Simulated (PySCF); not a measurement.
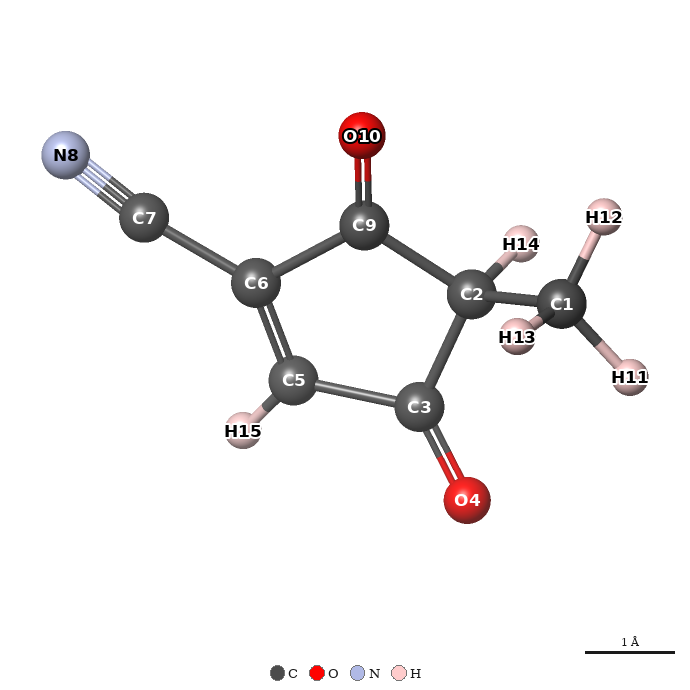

Atoms carry their numbers in the input. Geometry: a frame of a GFN2-xTB molecular-dynamics simulation, not a minimum.

### Describe the coordination of atom 5.

C5 has 3 neighbours (C3 at 1.51, C6 at 1.33, H15 at 1.00 Å); the arrangement is trigonal planar.

### What is the geometry at C1?

C1 has 4 neighbours (C2 at 1.48, H11 at 1.17, H12 at 1.11, H13 at 1.03 Å); the arrangement is tetrahedral.

### Describe the coordination of atom 6.

C6 has 3 neighbours (C5 at 1.33, C7 at 1.46, C9 at 1.54 Å); the arrangement is trigonal planar.

### Describe the coordination of atom 9.

C9 has 3 neighbours (C2 at 1.49, C6 at 1.54, O10 at 1.22 Å); the arrangement is trigonal planar.

### What is the dihedral angle C9–C2–C3–C5?

22° in size, that is syn (eclipsed).

Time and hardware: the PBE0/pcSseg-1 NMR shielding run behind this (15 atoms in its input) took 33 s (wall time) on one thread (processor not recorded).
